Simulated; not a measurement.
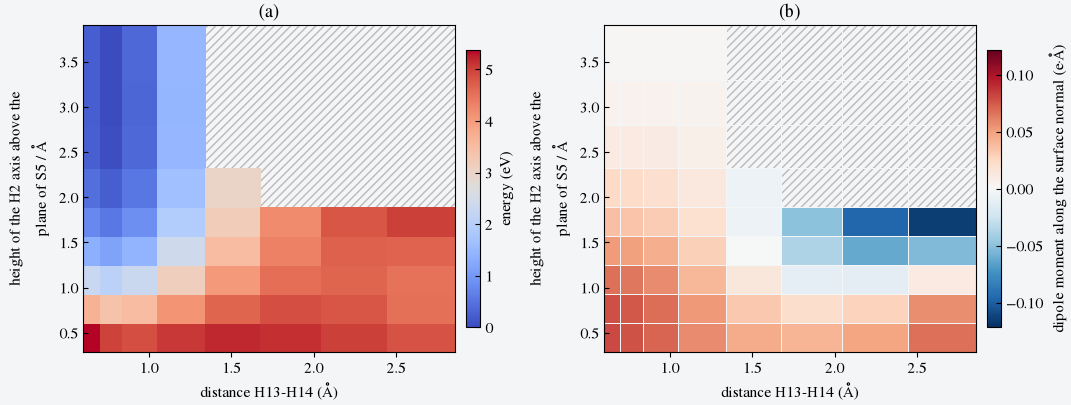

H₂ on a two-dimensional sheet of WS₂ of the 1H type (12 atoms of substrate and one adsorbate in a 2 × 2 cell). H2 lies flat over one site of a rigid substrate while its bond length and height are varied; it sits over a bridge site, heights counted from the top plane, its axis along a direction equivalent to the long diagonal of the hexagonal surface cell. The first coordinate is: distance H13-H14; the second: height of the H2 axis above the plane of S5. The grid has 8 × 9 points. At 15 points there is no value (left out: too close to the surface, or the stretched molecule far from it). Points are written as (first, second). All energies are given in eV relative to the lowest grid point. These are results of DFT PBE+D3(BJ), scalar-relativistic, plane waves, PAW, not measurements. Settings: cutoff 420 eV, k-mesh 6×6×1, gaussian smearing 0.05 eV, no spin polarisation.

Panel (a) is the energy and panel (b) the computed dipole moment along the surface normal on the same grid.

The picture shows one coloured cell a grid point, hatched blanks where no value was computed.

How does the dipole moment along the surface normal vary over the map, and what is it at the lowest grid point?

Answer. Leaving out the highest fifth of the energies, it runs from −0.06 e·Å at (2.235 Å, 1.41 Å) to 0.08 e·Å at (0.650 Å, 0.77 Å). At the lowest grid point, (0.750 Å, 3.00 Å), it is 0.01 e·Å.

| second ↓, first → | 0.650 | 0.750 | 0.919 | 1.181 | 1.495 | 1.849 | 2.235 | 2.650 |
| --- | --- | --- | --- | --- | --- | --- | --- | --- |
| 3.60 | 0.00 | 0.00 | 0.00 | 0.00 | – | – | – | – |
| 3.00 | 0.01 | 0.01 | 0.01 | 0.00 | – | – | – | – |
| 2.60 | 0.01 | 0.01 | 0.01 | 0.01 | – | – | – | – |
| 2.05 | 0.02 | 0.02 | 0.02 | 0.01 | −0.01 | – | – | – |
| 1.73 | 0.04 | 0.03 | 0.03 | 0.02 | −0.01 | −0.05 | −0.10 | −0.12 |
| 1.41 | 0.05 | 0.05 | 0.04 | 0.03 | 0.00 | −0.04 | −0.06 | −0.05 |
| 1.09 | 0.07 | 0.07 | 0.06 | 0.04 | 0.01 | −0.01 | −0.01 | 0.01 |
| 0.77 | 0.08 | 0.08 | 0.07 | 0.05 | 0.03 | 0.02 | 0.03 | 0.06 |
| 0.45 | 0.08 | 0.08 | 0.07 | 0.06 | 0.05 | 0.04 | 0.05 | 0.07 |

PAW datasets: the set soft_1.

Cost: the run behind this (14 atoms in its input) needed 30 min on 2 threads of Intel Xeon Platinum 8259CL (Skylake/Cascade Lake). Command: `dft run input.yaml --threads 2 --pin off --max-ram 6144MiB --backend cpu --events-out ev --progress --plain --runs-dir out`. The host was shared with other jobs. The program was a development build.
